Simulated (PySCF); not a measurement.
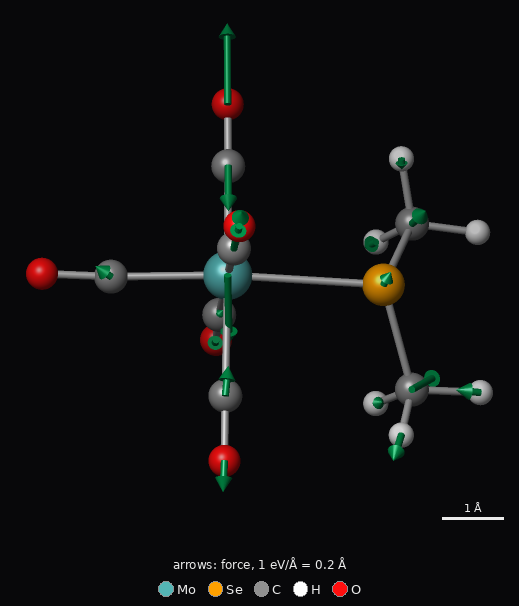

Starting geometry of C7H6MoO5Se with the computed forces as green arrows. A ball-and-stick model, seen at a tilt.

The start comes from GFN2-xTB. Its atoms were then displaced at random by about 0.03 Å.

All numbers below come from PBE0-D3(BJ)/def2-SVP geometry optimisation, gas phase in PySCF. 

> What follows when this structure is relaxed?

It isn't relaxed: the largest force vector, on a C atom, is 7.60 eV/Å. The final displacements follow the starting forces only in part (cosine between the two patterns 0.53). After 7 geometry steps the energy has fallen by 35.4 kcal/mol. The largest move after the best rigid fit is that of a C atom, 0.17 Å. By element the largest moves are C 0.17 Å, O 0.14 Å, Mo 0.09 Å, H 0.08 Å, Se 0.08 Å. Some distances before and after: C–Mo 1.822 → 2.048 Å, C–Mo 1.915 → 2.041 Å, C–H 1.182 → 1.098 Å, C–H 1.020 → 1.098 Å. Among the angles between lasting bonds that change: Se–C–H 115.6° → 107.1°, H–C–H 105.2° → 110.9°, C–Mo–C 95.3° → 89.9°. The run took 2.9 min on 2 threads of AMD EPYC 9B45 (shared host).
